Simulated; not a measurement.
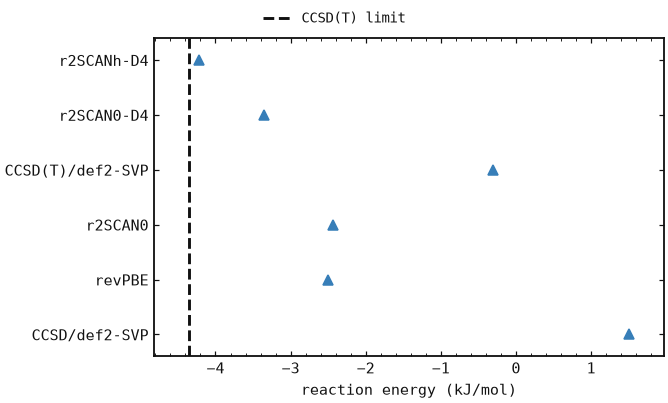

Electronic reaction energy of BHBrCl (ClBBr) + CH₄Se (C[SeH]) → CH₄BClSe (C[Se]BCl) + HBr (Br) (SMILES in brackets) at several levels (functionals in def2-TZVPP unless a basis is named), isolated molecules at PBE0-D4 triple-zeta geometries, minima by their frequencies, no zero-point or thermal terms. The line is frozen-core CCSD(T) at the basis limit (MP2 extrapolated from triple and quadruple zeta, plus CCSD(T) less MP2 in a smaller set). No dispersion term is added to r2SCAN0 and revPBE. The distance of CCSD(T)/def2-SVP and CCSD/def2-SVP to the limit includes basis error.

### Which level comes closest to the line (CCSD(T) limit), and which misses most?

Closest r2SCANh-D4 (−4.2 kJ/mol), against −4.4 kJ/mol; farthest CCSD/def2-SVP (1.5 kJ/mol).

### Give the values.

```
           level  kJ/mol  less CCSD(T) limit
      r2SCANh-D4    −4.2                 0.1
      r2SCAN0-D4    −3.4                 1.0
CCSD(T)/def2-SVP    −0.3                 4.0
         r2SCAN0    −2.4                 1.9
          revPBE    −2.5                 1.8
   CCSD/def2-SVP     1.5                 5.9
   CCSD(T) limit    −4.4                 0.0
```

Known limits of this run: no scalar relativity up to krypton; outer-core shells are correlated without core-valence functions, which makes the correlated values less sure; one conformer of each flexible molecule.
